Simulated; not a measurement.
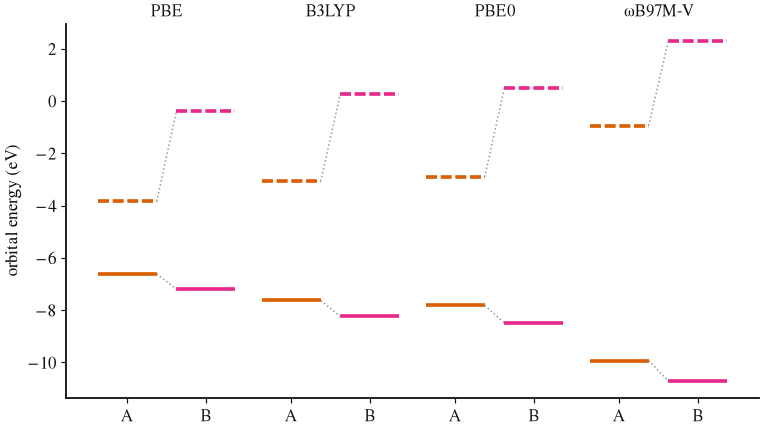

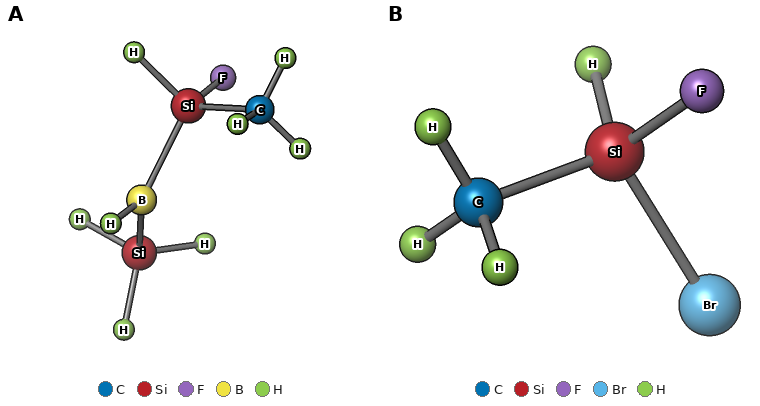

One change: A, CH₈BFSi₂ (SMILES C[Si@@H](F)B[SiH3]), becomes B, CH₄BrFSi (SMILES C[Si@@H](F)Br). BSiH₄ (bound through B) on Si is replaced by Br. HOMO (solid) and LUMO (dashed) computed in def2-TZVPP at PBE0-D4/def2-TZVP geometries, both minima by their frequencies, gas phase. Empty levels above zero depend strongly on the basis.

What does the change do to HOMO and LUMO?

PBE: the HOMO falls by 0.59 eV, the LUMO rises by 3.44 eV, and the separation goes from 2.77 to 6.80 eV. B3LYP: the HOMO falls by 0.61 eV, the LUMO rises by 3.36 eV, and the separation goes from 4.56 to 8.52 eV. PBE0: the HOMO falls by 0.68 eV, the LUMO rises by 3.41 eV, and the separation goes from 4.91 to 9.00 eV. ωB97M-V: the HOMO falls by 0.78 eV, the LUMO rises by 3.25 eV, and the separation goes from 8.98 to 13.01 eV.

Do the functionals agree on the effect?

They agree on the direction for both levels; the HOMO shift lies between −0.78 and −0.59 eV and the LUMO shift between 3.25 and 3.44 eV, while the separations themselves differ by up to 6.2 eV between functionals.

Note: one conformer of each flexible molecule.
